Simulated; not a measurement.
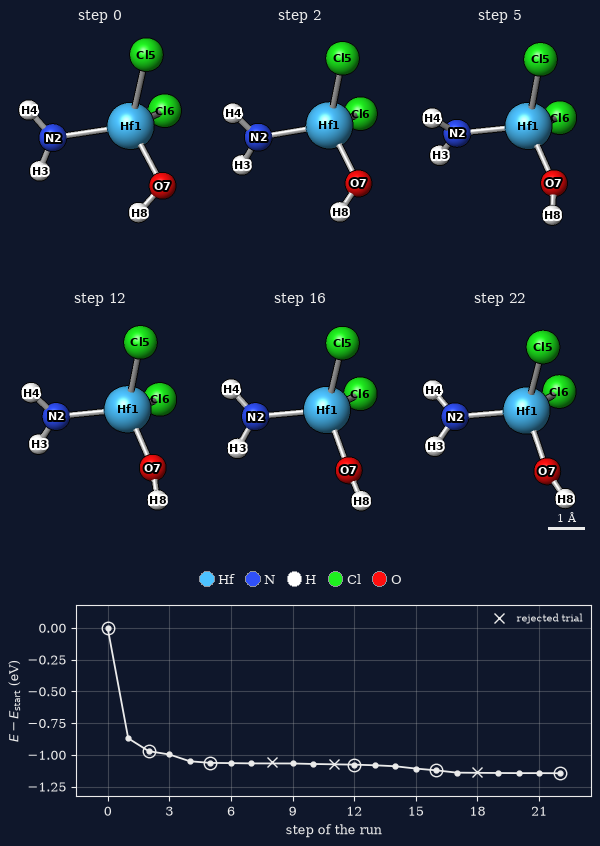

Frames of a relaxation of HfNH3OCl2, marked on the history of the run. Style: ball-and-stick. Shown at a tilt.

The run prepares the start of a later molecular dynamics calculation, from a guessed geometry.

The calculation used an electronic-structure code, RKS PBE-D4/def2-SVP. (no spin polarisation; force threshold 0.02 eV/Å; at most 40 steps)

Question: Describe the path.

Answer: The atom that moves furthest after the best rigid fit is H8 (0.76 Å). Largest moves by element: H 0.76 Å, O 0.46 Å, Cl 0.28 Å, N 0.13 Å, Hf 0.12 Å. Near-neighbour distances that change, for instance: Hf1–N2 2.210 → 2.019 Å, Hf1–O7 2.069 → 1.913 Å, Hf1–Cl5 2.520 → 2.378 Å, O7–H8 1.010 → 0.966 Å. Among the angles between lasting bonds that change: Hf1–O7–H8 109.5° → 166.2°, H3–N2–H4 120.0° → 108.4°, Hf1–N2–H3 120.0° → 126.8°. Among other motions, groups turn about Hf1–N2 by about 45°. Over 19 accepted moves (22 points after the start) the energy falls by 1.144 eV. The largest force component goes from 2.6 to 0.0059 eV/Å. The line search rejected the trial steps at points 8, 11, 18 of the run, counted from 0. The run took 24 s on 4 threads of Intel(R) Xeon(R) 6975P-C (Granite Rapids), on a shared host, peak memory 0.25 GiB. From step 0 to 2: H3 moves most (0.24 Å), energy −0.970 eV. From step 2 to 5: H8 moves most (0.38 Å), energy −0.092 eV. From step 5 to 12: H4 moves most (0.35 Å), energy −0.014 eV. From step 12 to 16: H atoms move most (0.42 Å), energy −0.045 eV. From step 16 to 22: H atoms move most (0.29 Å), energy −0.023 eV.

| step | E − E(0), eV | largest force component, eV/Å | note |
| --- | --- | --- | --- |
| 0 | 0.0000 | 2.5861 |  |
| 1 | -0.8686 | 1.2554 |  |
| 2 | -0.9699 | 0.9001 |  |
| 3 | -0.9959 | 0.7630 |  |
| 4 | -1.0494 | 0.3629 |  |
| 5 | -1.0623 | 0.1318 |  |
| 6 | -1.0641 | 0.0908 |  |
| 7 | -1.0662 | 0.0408 |  |
| 8 | -1.0587 | 0.6021 | rejected |
| 9 | -1.0668 | 0.0457 |  |
| 10 | -1.0708 | 0.1270 |  |
| 11 | -1.0698 | 0.6625 | rejected |
| 12 | -1.0761 | 0.1032 |  |
| 13 | -1.0811 | 0.2250 |  |
| 14 | -1.0887 | 0.3991 |  |
| 15 | -1.1071 | 0.3447 |  |
| 16 | -1.1209 | 0.2193 |  |
| 17 | -1.1391 | 0.2026 |  |
| 18 | -1.1349 | 0.4166 | rejected |
| 19 | -1.1418 | 0.0478 |  |
| 20 | -1.1428 | 0.0507 |  |
| 21 | -1.1429 | 0.0596 |  |
| 22 | -1.1436 | 0.0059 |  |
